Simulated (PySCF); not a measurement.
# Geometry relaxation, with input and output: Ge$_{4}$Cl$_{8}$O$_{4}$ (part 1 of 3)

The run: geometry relaxation of Ge$_{4}$Cl$_{8}$O$_{4}$ (cyclo-(Cl2GeO)4). Method and program: PBE0-D3(BJ)/def2-SVP geometry optimisation, gas phase (PySCF 2.14.0).

The run did not end well. It belongs to a series of runs on one base structure; here: Cl, n=4.

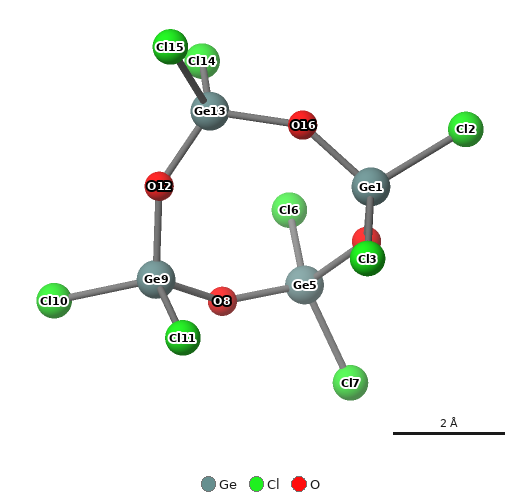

Figure 1. The structure as given in the input (ball-and-stick view, seen at a tilt; atoms are numbered from 1 in the order of the input). Sticks mark near contacts. Bond lengths as drawn: Cl–Ge 2.02 to 2.16 Å and Ge–O 1.65 to 1.83 Å.

## Input
```
{"job": {"xc": "PBE0", "basis": "def2-SVP", "d3": "d3bj", "grid": 1, "maxiter": 40, "shake": 0.03, "kind": "geom"}, "charge": 0, "multiplicity": 1}
Ge     1.796530     0.857730    -1.089490
Cl     3.112350     2.430140    -0.997070
Cl     1.713630    -0.298660    -2.789110
O      0.287090     1.724320    -1.032720
Ge    -1.442570     1.672760    -0.432430
Cl    -1.468690     2.574540     1.466600
Cl    -2.563190     2.547160    -1.867730
O     -1.943300     0.069620    -0.279800
Ge    -1.577260    -1.603720    -0.003100
Cl    -3.136040    -2.449450     1.034980
Cl    -1.154410    -2.447340    -1.878000
O     -0.157860    -1.756380     0.982570
Ge     1.187000    -0.979900     1.534440
Cl     0.748580     0.199930     3.195980
Cl     2.579700    -2.588880     1.877060
O      1.984080     0.014190     0.344230
```

The first line tells a small driver script what to run in PySCF; the rest is the geometry in Å.

Hardware: 2 CPU threads, shared host.

Launched with:
```bash
OMP_NUM_THREADS=2 python <driver script> task.json out
```

## What the program printed
```
step   0  E = -12286.10192067  max force = 0.076471
step   1  E = -12286.13127728  max force = 0.010910
step   2  E = -12286.13299560  max force = 0.004070
step   3  E = -12286.13327704  max force = 0.001668
step   4  E = -12286.13325838  max force = 0.001806
step   5  E = -12286.13326969  max force = 0.001814
step   6  E = -12286.13330286  max force = 0.001698
step   7  E = -12286.13335513  max force = 0.001664
step   8  E = -12286.13340623  max force = 0.001693
step   9  E = -12286.13344800  max force = 0.001749
step  10  E = -12286.13348401  max force = 0.001742
step  11  E = -12286.13351410  max force = 0.001722
step  12  E = -12286.13353978  max force = 0.001658
step  13  E = -12286.13356457  max force = 0.001680
step  14  E = -12286.13359116  max force = 0.002115
step  15  E = -12286.13365878  max force = 0.002053
step  16  E = -12286.13373925  max force = 0.002373
step  17  E = -12286.13380219  max force = 0.002666
step  18  E = -12286.13386517  max force = 0.002938
step  19  E = -12286.13393175  max force = 0.003098
step  20  E = -12286.13402547  max force = 0.003090
step  21  E = -12286.13413420  max force = 0.002676
step  22  E = -12286.13423984  max force = 0.002485
step  23  E = -12286.13433061  max force = 0.002629
step  24  E = -12286.13443427  max force = 0.002615
step  25  E = -12286.13453750  max force = 0.002484
step  26  E = -12286.13467183  max force = 0.002356
step  27  E = -12286.13484560  max force = 0.002159
step  28  E = -12286.13512471  max force = 0.001994
step  29  E = -12286.13542442  max force = 0.001655
step  30  E = -12286.13593181  max force = 0.001067
step  31  E = -12286.13653082  max force = 0.001170
step  32  E = -12286.13670910  max force = 0.001140
step  33  E = -12286.13672673  max force = 0.003611
step  34  E = -12286.13710187  max force = 0.001416
step  35  E = -12286.13722419  max force = 0.001092
step  36  E = -12286.13750574  max force = 0.001774
step  37  E = -12286.13763388  max force = 0.001575
step  38  E = -12286.13774913  max force = 0.001508
step  39  E = -12286.13781997  max force = 0.001278
step  40  E = -12286.13805805  max force = 0.003421
optimisation not converged
```

## Trajectory as extended XYZ (Å, eV, eV/Å), 41 frames, from step=0 to step=40
```
16
Properties=species:S:1:pos:R:3:forces:R:3 step=0 energy=-334321.86204
Ge    1.7965    0.8577   -1.0895   -1.6151   1.5830  -0.4644
Cl    3.1124    2.4301   -0.9971    1.4236   0.9406  -0.2666
Cl    1.7136   -0.2987   -2.7891    0.2499  -0.8848  -1.1001
O     0.2871    1.7243   -1.0327   -2.4101   0.1123   0.5779
Ge   -1.4426    1.6728   -0.4324    3.9323   0.4518   0.1311
Cl   -1.4687    2.5745    1.4666   -0.1157   0.2382   0.3037
Cl   -2.5632    2.5472   -1.8677   -1.2871   1.1097  -1.4260
O    -1.9433    0.0696   -0.2798   -0.7057  -1.5949   0.3081
Ge   -1.5773   -1.6037   -0.0031    0.5097   0.6399  -0.4944
Cl   -3.1360   -2.4495    1.0350   -0.9440  -0.5817   0.4681
Cl   -1.1544   -2.4473   -1.8780   -0.0090  -0.2901  -0.3006
O    -0.1579   -1.7564    0.9826   -2.5613  -1.3645  -0.9926
Ge    1.1870   -0.9799    1.5344    3.5497   0.3187   0.6603
Cl    0.7486    0.1999    3.1960   -0.0619   0.3129   0.5704
Cl    2.5797   -2.5889    1.8771   -0.2457   0.4228   0.1958
O     1.9841    0.0142    0.3442    0.2904  -1.4136   1.8293
16
Properties=species:S:1:pos:R:3:forces:R:3 step=1 energy=-334322.66088
Ge    1.7442    0.9406   -1.0626   -0.4651   0.4164   0.3510
Cl    3.2454    2.4224   -1.0941    0.0769  -0.0347  -0.1048
Cl    1.7138   -0.3145   -2.7551    0.0891  -0.1849  -0.1836
O     0.2139    1.8026   -1.0232    0.2231  -0.1377  -0.0118
Ge   -1.4355    1.7183   -0.4616    0.5610  -0.3347   0.2015
Cl   -1.5012    2.6279    1.4497   -0.0940   0.0480   0.0689
Cl   -2.6190    2.6639   -1.9018   -0.3323   0.2528  -0.2447
O    -1.9586    0.0659   -0.3008   -0.1208  -0.1153   0.0758
Ge   -1.6062   -1.6193   -0.0239    0.5248   0.4356   0.0412
Cl   -3.2200   -2.4854    0.9977   -0.2100  -0.1474   0.0440
Cl   -1.2081   -2.5092   -1.9003   -0.0584  -0.1316  -0.0653
O    -0.1735   -1.8085    0.9699   -0.4015  -0.0341  -0.1493
Ge    1.2633   -1.0452    1.5688    0.5448  -0.2271  -0.2595
Cl    0.8377    0.1067    3.2843   -0.0272   0.0257   0.1372
Cl    2.6661   -2.6120    1.9314   -0.2044   0.2326   0.0735
O     2.0034    0.0120    0.3881   -0.1062  -0.0637   0.0259
16
Properties=species:S:1:pos:R:3:forces:R:3 step=2 energy=-334322.70764
Ge    1.7258    0.9401   -1.0686   -0.0144   0.0653   0.1095
Cl    3.2750    2.3721   -1.1866   -0.0200  -0.0274  -0.0325
Cl    1.6801   -0.3719   -2.7327    0.0381  -0.0316  -0.0191
O     0.2162    1.8152   -1.0158    0.1642   0.0191  -0.0732
Ge   -1.4178    1.7265   -0.4299   -0.0144  -0.1444   0.1353
Cl   -1.4824    2.5889    1.5080   -0.0312   0.0057  -0.0404
Cl   -2.6564    2.7273   -1.8138   -0.0615   0.0658   0.0018
O    -1.9506    0.0728   -0.3002   -0.0852   0.0635  -0.0132
Ge   -1.5831   -1.6087   -0.0557    0.2093   0.0741   0.0146
Cl   -3.2153   -2.5158    0.9236   -0.0431  -0.0322  -0.0242
Cl   -1.1855   -2.4995   -1.9378   -0.0611  -0.0596  -0.0019
O    -0.1684   -1.8080    0.9490   -0.0599   0.0042  -0.0137
Ge    1.2690   -1.0396    1.5644    0.0896  -0.0720  -0.1309
Cl    0.7977    0.1230    3.2690   -0.0074  -0.0070   0.0592
Cl    2.6591   -2.5740    2.0082   -0.0431   0.0507   0.0578
O     2.0024    0.0176    0.3853   -0.0600   0.0257  -0.0293
16
Properties=species:S:1:pos:R:3:forces:R:3 step=3 energy=-334322.71530
Ge    1.7294    0.9464   -1.0697    0.0831  -0.0494   0.0019
Cl    3.2903    2.3621   -1.2243   -0.0273  -0.0145  -0.0022
Cl    1.6976   -0.3952   -2.7164   -0.0030   0.0189   0.0374
O     0.2244    1.8236   -1.0171   -0.0583   0.0358  -0.0447
Ge   -1.4099    1.7240   -0.4151   -0.0300  -0.0214   0.0360
Cl   -1.4699    2.5549    1.5356    0.0022   0.0047  -0.0352
Cl   -2.6784    2.7708   -1.7483    0.0672  -0.0242   0.0653
O    -1.9513    0.0718   -0.3089   -0.0315   0.0650  -0.0785
Ge   -1.5696   -1.6098   -0.0835    0.0239  -0.0519   0.0195
Cl   -3.2102   -2.5322    0.8768    0.0110   0.0106  -0.0199
Cl   -1.1977   -2.5164   -1.9653   -0.0216  -0.0010   0.0277
O    -0.1640   -1.8107    0.9289    0.0800   0.0119  -0.0142
Ge    1.2666   -1.0339    1.5588   -0.0858   0.0305  -0.0294
Cl    0.7542    0.1255    3.2588    0.0015  -0.0096   0.0122
Cl    2.6509   -2.5438    2.0684    0.0230  -0.0160   0.0182
O     2.0029    0.0288    0.3877   -0.0346   0.0105   0.0060
16
Properties=species:S:1:pos:R:3:forces:R:3 step=4 energy=-334322.71479
Ge    1.7302    0.9424   -1.0696    0.0662  -0.0573  -0.0224
Cl    3.2943    2.3499   -1.2508   -0.0079  -0.0058   0.0051
Cl    1.6948   -0.4236   -2.6957   -0.0019   0.0268   0.0328
O     0.2273    1.8235   -1.0221   -0.0336   0.0279  -0.0627
Ge   -1.4023    1.7202   -0.4091   -0.0487   0.0174   0.0328
Cl   -1.4491    2.5336    1.5479   -0.0004   0.0067  -0.0112
Cl   -2.6733    2.7988   -1.7123    0.0602  -0.0340   0.0429
O    -1.9502    0.0697   -0.3219   -0.0160   0.0133  -0.0929
Ge   -1.5595   -1.6128   -0.1044   -0.0387  -0.0395   0.0385
Cl   -3.2050   -2.5448    0.8392    0.0154   0.0178  -0.0026
Cl   -1.1874   -2.5219   -1.9840   -0.0068   0.0061   0.0189
O    -0.1614   -1.8094    0.9187    0.0799  -0.0039  -0.0324
Ge    1.2551   -1.0210    1.5650   -0.0893   0.0238   0.0358
Cl    0.7118    0.1365    3.2582    0.0052  -0.0120  -0.0030
Cl    2.6433   -2.5145    2.1102    0.0191  -0.0154  -0.0030
O     1.9970    0.0392    0.3971   -0.0027   0.0280   0.0235
16
Properties=species:S:1:pos:R:3:forces:R:3 step=5 energy=-334322.71509
Ge    1.7382    0.9426   -1.0622    0.0152  -0.0295  -0.0151
Cl    3.3004    2.3495   -1.2489    0.0110   0.0052   0.0094
Cl    1.7150   -0.4383   -2.6734   -0.0086   0.0036   0.0054
O     0.2329    1.8228   -1.0321   -0.0119  -0.0059  -0.0557
Ge   -1.3973    1.7152   -0.4194   -0.0047   0.0307   0.0375
Cl   -1.4478    2.5305    1.5356    0.0067  -0.0030   0.0226
Cl   -2.6566    2.8084   -1.7156    0.0074  -0.0119  -0.0102
O    -1.9519    0.0669   -0.3407    0.0121  -0.0345  -0.0933
Ge   -1.5577   -1.6160   -0.1159   -0.0598   0.0032   0.0665
Cl   -3.2057   -2.5420    0.8282    0.0038   0.0091   0.0101
Cl   -1.1925   -2.5394   -1.9882    0.0142   0.0084   0.0026
O    -0.1623   -1.8069    0.9128    0.0401  -0.0077  -0.0690
Ge    1.2419   -1.0114    1.5738   -0.0315  -0.0061   0.0710
Cl    0.6815    0.1312    3.2717    0.0002  -0.0008  -0.0181
Cl    2.6364   -2.4974    2.1277    0.0056  -0.0105  -0.0102
O     1.9911    0.0504    0.4130    0.0003   0.0497   0.0463
16
Properties=species:S:1:pos:R:3:forces:R:3 step=6 energy=-334322.71600
Ge    1.7435    0.9407   -1.0552   -0.0147  -0.0129   0.0054
Cl    3.3055    2.3473   -1.2417    0.0180   0.0061   0.0076
Cl    1.7250   -0.4495   -2.6567   -0.0013  -0.0095  -0.0123
O     0.2371    1.8213   -1.0404   -0.0031  -0.0204  -0.0446
Ge   -1.3946    1.7126   -0.4308    0.0333   0.0216   0.0516
Cl   -1.4484    2.5283    1.5244    0.0056  -0.0089   0.0202
Cl   -2.6444    2.8078   -1.7306   -0.0274   0.0101  -0.0346
O    -1.9523    0.0651   -0.3559    0.0169  -0.0417  -0.0873
Ge   -1.5575   -1.6171   -0.1221   -0.0445   0.0269   0.0791
Cl   -3.2069   -2.5395    0.8215   -0.0048   0.0017   0.0123
Cl   -1.1845   -2.5456   -1.9892    0.0125  -0.0027  -0.0098
O    -0.1644   -1.8025    0.9115    0.0112  -0.0119  -0.0771
Ge    1.2314   -1.0042    1.5844    0.0168  -0.0343   0.0544
Cl    0.6600    0.1322    3.2816   -0.0034   0.0057  -0.0116
Cl    2.6295   -2.4887    2.1382   -0.0117   0.0035  -0.0060
O     1.9865    0.0578    0.4273   -0.0034   0.0667   0.0529
16
Properties=species:S:1:pos:R:3:forces:R:3 step=7 energy=-334322.71742
Ge    1.7489    0.9404   -1.0465   -0.0159  -0.0102   0.0211
Cl    3.3116    2.3472   -1.2270    0.0137   0.0026   0.0053
Cl    1.7391   -0.4560   -2.6421    0.0020  -0.0149  -0.0167
O     0.2416    1.8203   -1.0485    0.0005  -0.0281  -0.0362
Ge   -1.3927    1.7106   -0.4454    0.0391   0.0102   0.0667
Cl   -1.4521    2.5258    1.5107    0.0041  -0.0110   0.0060
Cl   -2.6362    2.8020   -1.7533   -0.0365   0.0199  -0.0365
O    -1.9524    0.0632   -0.3711    0.0196  -0.0262  -0.0856
Ge   -1.5585   -1.6174   -0.1264   -0.0242   0.0322   0.0824
Cl   -3.2090   -2.5354    0.8193   -0.0080  -0.0030   0.0073
Cl   -1.1764   -2.5517   -1.9883    0.0060  -0.0108  -0.0126
O    -0.1674   -1.7975    0.9109    0.0060  -0.0105  -0.0723
Ge    1.2228   -0.9990    1.5948    0.0349  -0.0489   0.0178
Cl    0.6417    0.1333    3.2903   -0.0066   0.0107   0.0009
Cl    2.6215   -2.4843    2.1469   -0.0190   0.0101   0.0014
O     1.9834    0.0646    0.4420   -0.0157   0.0778   0.0510
16
Properties=species:S:1:pos:R:3:forces:R:3 step=8 energy=-334322.71881
Ge    1.7548    0.9402   -1.0352    0.0006  -0.0170   0.0217
Cl    3.3192    2.3467   -1.2099    0.0052  -0.0028   0.0029
Cl    1.7563   -0.4650   -2.6233    0.0034  -0.0108  -0.0110
O     0.2469    1.8192   -1.0577   -0.0019  -0.0299  -0.0301
Ge   -1.3902    1.7082   -0.4627    0.0228   0.0050   0.0733
Cl   -1.4562    2.5206    1.4952    0.0017  -0.0090  -0.0101
Cl   -2.6295    2.7960   -1.7789   -0.0255   0.0167  -0.0222
O    -1.9518    0.0609   -0.3900    0.0216  -0.0055  -0.0870
Ge   -1.5583   -1.6177   -0.1331   -0.0119   0.0249   0.0782
Cl   -3.2105   -2.5325    0.8130   -0.0061  -0.0033   0.0007
Cl   -1.1650   -2.5592   -1.9892   -0.0024  -0.0148  -0.0087
O    -0.1704   -1.7913    0.9092    0.0186  -0.0077  -0.0601
Ge    1.2129   -0.9927    1.6071    0.0277  -0.0530  -0.0161
Cl    0.6167    0.1364    3.2987   -0.0087   0.0113   0.0115
Cl    2.6105   -2.4776    2.1626   -0.0179   0.0098   0.0074
O     1.9803    0.0738    0.4606   -0.0271   0.0862   0.0496
16
Properties=species:S:1:pos:R:3:forces:R:3 step=9 energy=-334322.71995
Ge    1.7607    0.9409   -1.0232    0.0206  -0.0258   0.0094
Cl    3.3260    2.3474   -1.1935   -0.0011  -0.0064   0.0018
Cl    1.7747   -0.4740   -2.6034    0.0014  -0.0038  -0.0024
O     0.2522    1.8179   -1.0659   -0.0047  -0.0283  -0.0274
Ge   -1.3878    1.7056   -0.4794   -0.0015   0.0070   0.0693
Cl   -1.4610    2.5157    1.4796    0.0003  -0.0053  -0.0167
Cl   -2.6237    2.7907   -1.8029   -0.0081   0.0078  -0.0048
O    -1.9504    0.0582   -0.4091    0.0243   0.0052  -0.0888
Ge   -1.5568   -1.6184   -0.1410   -0.0121   0.0150   0.0706
Cl   -3.2109   -2.5309    0.8047   -0.0022  -0.0012  -0.0038
Cl   -1.1549   -2.5684   -1.9912   -0.0071  -0.0134  -0.0019
O    -0.1724   -1.7855    0.9063    0.0363  -0.0063  -0.0518
Ge    1.2037   -0.9863    1.6184    0.0096  -0.0483  -0.0305
Cl    0.5895    0.1384    3.3064   -0.0095   0.0086   0.0141
Cl    2.5994   -2.4695    2.1808   -0.0115   0.0052   0.0099
O     1.9775    0.0843    0.4797   -0.0348   0.0899   0.0531
16
Properties=species:S:1:pos:R:3:forces:R:3 step=10 energy=-334322.72093
Ge    1.7662    0.9422   -1.0112    0.0392  -0.0351  -0.0111
Cl    3.3316    2.3491   -1.1790   -0.0043  -0.0083   0.0016
Cl    1.7920   -0.4824   -2.5835   -0.0017   0.0048   0.0077
O     0.2570    1.8162   -1.0723   -0.0090  -0.0221  -0.0275
Ge   -1.3857    1.7031   -0.4940   -0.0252   0.0131   0.0562
Cl   -1.4663    2.5115    1.4653   -0.0012  -0.0007  -0.0156
Cl   -2.6191    2.7862   -1.8237    0.0121  -0.0040   0.0132
O    -1.9480    0.0553   -0.4272    0.0255   0.0073  -0.0896
Ge   -1.5537   -1.6196   -0.1497   -0.0215   0.0053   0.0613
Cl   -3.2098   -2.5312    0.7942    0.0025   0.0026  -0.0056
Cl   -1.1454   -2.5781   -1.9947   -0.0086  -0.0085   0.0059
O    -0.1730   -1.7806    0.9025    0.0555  -0.0081  -0.0488
Ge    1.1954   -0.9802    1.6282   -0.0143  -0.0367  -0.0263
Cl    0.5604    0.1394    3.3126   -0.0085   0.0027   0.0100
Cl    2.5890   -2.4604    2.2005   -0.0021  -0.0014   0.0089
O     1.9752    0.0955    0.4984   -0.0382   0.0892   0.0597
16
Properties=species:S:1:pos:R:3:forces:R:3 step=11 energy=-334322.72174
Ge    1.7709    0.9440   -1.0004    0.0503  -0.0420  -0.0314
Cl    3.3355    2.3517   -1.1673   -0.0037  -0.0078   0.0022
Cl    1.8070   -0.4891   -2.5656   -0.0049   0.0115   0.0155
O     0.2608    1.8144   -1.0763   -0.0119  -0.0137  -0.0297
Ge   -1.3842    1.7008   -0.5052   -0.0402   0.0197   0.0399
Cl   -1.4718    2.5089    1.4535   -0.0025   0.0030  -0.0080
Cl   -2.6152    2.7828   -1.8396    0.0271  -0.0136   0.0253
O    -1.9450    0.0524   -0.4424    0.0249   0.0007  -0.0885
Ge   -1.5497   -1.6213   -0.1584   -0.0355   0.0002   0.0543
Cl   -3.2075   -2.5329    0.7833    0.0060   0.0065  -0.0046
Cl   -1.1377   -2.5871   -1.9990   -0.0069  -0.0024   0.0115
O    -0.1724   -1.7772    0.8982    0.0695  -0.0133  -0.0538
Ge    1.1884   -0.9748    1.6356   -0.0341  -0.0236  -0.0073
Cl    0.5321    0.1384    3.3170   -0.0060  -0.0042   0.0015
Cl    2.5809   -2.4511    2.2183    0.0065  -0.0074   0.0058
O     1.9736    0.1064    0.5148   -0.0386   0.0865   0.0674
16
Properties=species:S:1:pos:R:3:forces:R:3 step=12 energy=-334322.72244
Ge    1.7751    0.9459   -0.9911    0.0510  -0.0453  -0.0457
Cl    3.3381    2.3549   -1.1582    0.0008  -0.0049   0.0032
Cl    1.8194   -0.4943   -2.5501   -0.0074   0.0142   0.0186
O     0.2636    1.8124   -1.0783   -0.0124  -0.0047  -0.0327
Ge   -1.3833    1.6988   -0.5130   -0.0413   0.0241   0.0256
Cl   -1.4771    2.5080    1.4443   -0.0035   0.0048   0.0039
Cl   -2.6115    2.7808   -1.8506    0.0325  -0.0177   0.0277
O    -1.9415    0.0498   -0.4548    0.0226  -0.0124  -0.0853
Ge   -1.5453   -1.6234   -0.1668   -0.0496   0.0021   0.0518
Cl   -3.2046   -2.5353    0.7722    0.0071   0.0091  -0.0012
Cl   -1.1316   -2.5948   -2.0040   -0.0025   0.0027   0.0128
O    -0.1708   -1.7754    0.8936    0.0749  -0.0218  -0.0671
Ge    1.1825   -0.9705    1.6409   -0.0431  -0.0135   0.0207
Cl    0.5051    0.1348    3.3202   -0.0027  -0.0101  -0.0084
Cl    2.5751   -2.4422    2.2332    0.0114  -0.0108   0.0015
O     1.9723    0.1163    0.5290   -0.0378   0.0842   0.0746
```

Run time: a run of the PBE0-D3(BJ)/def2-SVP geometry optimisation behind this (16 atoms in its input) lasted 79 min of wall time on 2 threads of Intel Xeon Platinum 8375C, with a peak memory of 5.1 GiB. The machine was shared, so the time is rough.
